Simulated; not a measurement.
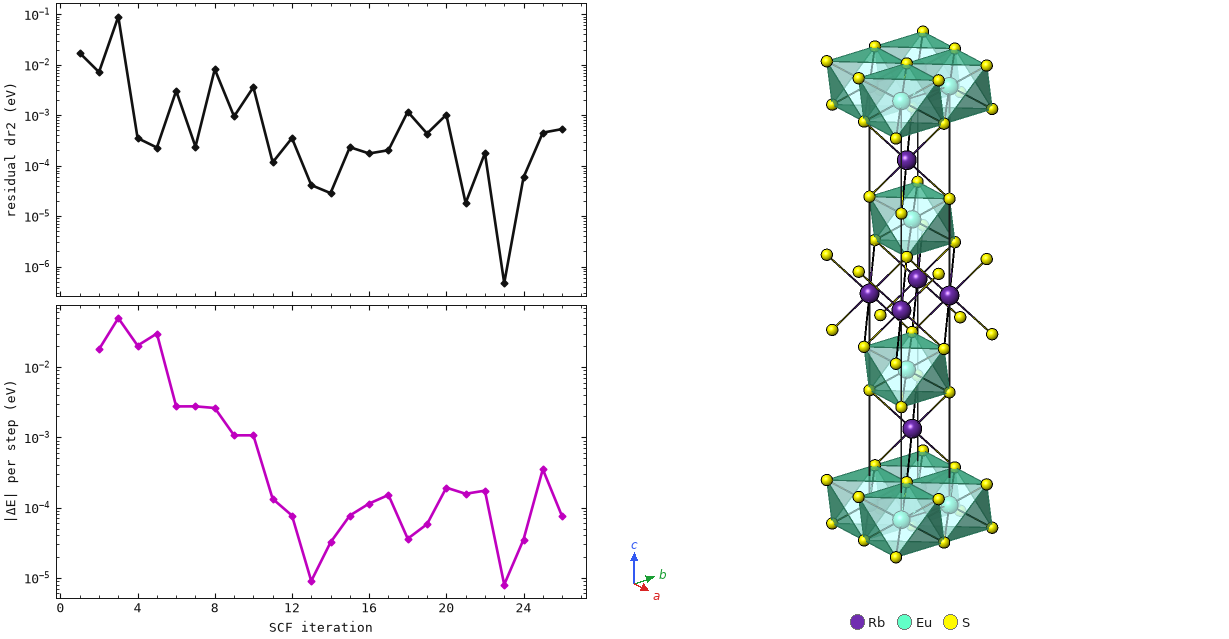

Beside the plot: the structure in its conventional cell.

The plot shows the SCF iterations of a calculation: density residual dr2, step-to-step change of the Harris–Foulkes energy. The run starts from the density of an earlier run.

Program: an electronic-structure code.

```
crystal:
  lattice:
    - [2.0886460887, 1.2058803815, 7.4437808659]
    - [-2.0886460887, 1.2058803815, 7.4437808659]
    - [0.0, -2.4117607631, 7.4437808659]
  atoms:
    - { symbol: Rb, position: [0.5, 0.5, 0.5] }
    - { symbol: Eu, position: [0.0, 0.0, 0.0], spin: 6.94, spin_axis: [1.0, 1.0, 1.0] }
    - { symbol: S, position: [0.2689644285, 0.2689644285, 0.2689644285] }
    - { symbol: S, position: [0.7310355715, 0.7310355715, 0.7310355715] }
basis:
  ecutwfc: 420
  ecutrho_ratio: 4
kpoints:
  mp_grid: { grid: [8, 8, 8] }
hamiltonian:
  xc: pbesol
  hubbard: { sites: [{ species: Eu, l: f, u_eff: 4.0 }] }
scf:
  occupations: { method: gaussian, width: 0.05 }
  lower_state_search: "off"
  convergence: { dr2_threshold: 1.0e-09 }
output:
  forces: true
  stress: true
  eigenvalues: true
  populations: true
  hubbard: { sites: [{ species: Eu, l: f }] }
magnetization:
  noncollinear: true
  spin_orbit: true
checkpoint:
  read: start.run
  write: ck
  compress: false
  write_wavefunctions: false
  write_every: 100000
```

Command:
```bash
dft run input.yaml --threads 4 --pin off --max-ram 9216MiB --backend cpu --events-out ev --progress --plain --runs-dir out
```

How did this run end?

Answer. It was still iterating, at step 26, when the time limit ended it. The residual wanders between about 5 × 10⁻⁷ and 1.2 × 10⁻³ over the last 9 steps, with no lasting fall.

Read the residual at the first and at the last step drawn.

Answer. It starts near 0.02 and ends near 5 × 10⁻⁴ eV.

Time and hardware: the PBEsol+U single point with spin-orbit coupling behind this (4 atoms in its input) was stopped at its time limit after 8 min of wall time on 4 threads of Intel Xeon at 2.5 GHz (Skylake/Cascade Lake), with a peak memory of 3.6 GiB. The host was shared with other jobs. The program was a development build.
